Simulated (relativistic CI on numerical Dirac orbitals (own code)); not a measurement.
# Ir³⁺: relativistic CI calculation

Ir³⁺. Computed at this level: Dirac-Coulomb-Breit CI, KLI orbitals optimised for each configuration, model QED (radiative potential, 1s self-energy scaled to tabulated hydrogen-like ionisation energies), valence Slater integrals scaled by 0.7, one configuration in a parametric crystal field (relativistic CI on numerical Dirac orbitals, in-house).

### Input
```
atom Ir  Z=77  charge=3  electrons=74
nucleus A=193  rms_radius_fm=5.4032
hamiltonian dirac-coulomb  breit=on  qed=on  c_scale=1
orbitals kli  potential=per-configuration
slater_scale 0.7
correlation none
mixing on
configurations
  [Xe] 4f14 5d6
end
crystal_field Td 10Dq=-30550
```

The program writes its results to a structured record and prints no log; tables and figures of this report are taken from that record.

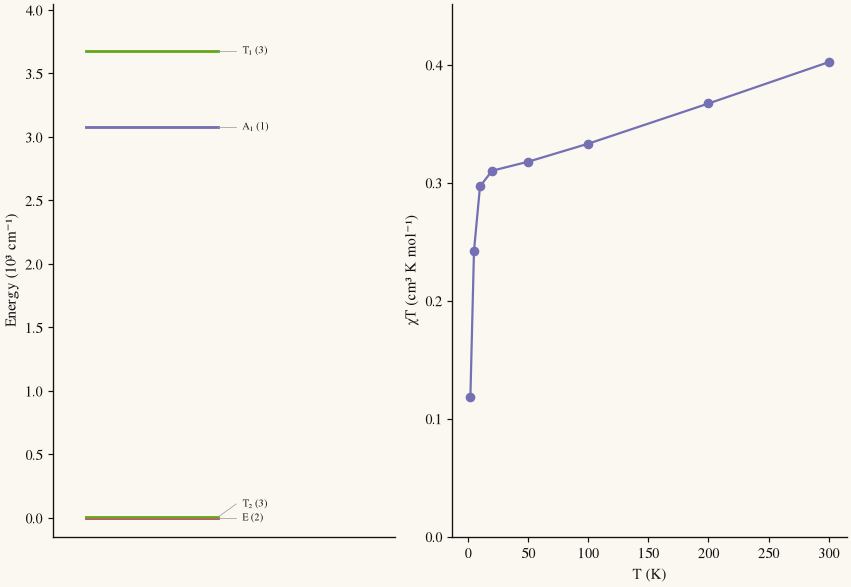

**Figure 1.** Ir³⁺ (5d⁶) in a field of Td symmetry with 10Dq = −30,550 cm⁻¹. Labels give the double-group representation and, in brackets, the degeneracy; the lowest 4 of 91 levels are drawn. One open-shell configuration in a parametric field without covalency; powder susceptibility by Van Vleck's formula. The ground level is E, a doublet, with total spin S = 1.04 (from expectation values). The next level lies at 8.6 cm⁻¹ (T₂). The field lowers the ground state by 30,500 cm⁻¹ against the free ion. χT is 0.118 cm³ K mol⁻¹ at 2 K, 0.318 at 50 K and 0.402 at 300 K, an effective moment of 1.79 μB at room temperature.

### Key numbers

```tsv
quantity	value
outcome	converged
levels computed	91
hardware	1 CPU thread, shared host
```
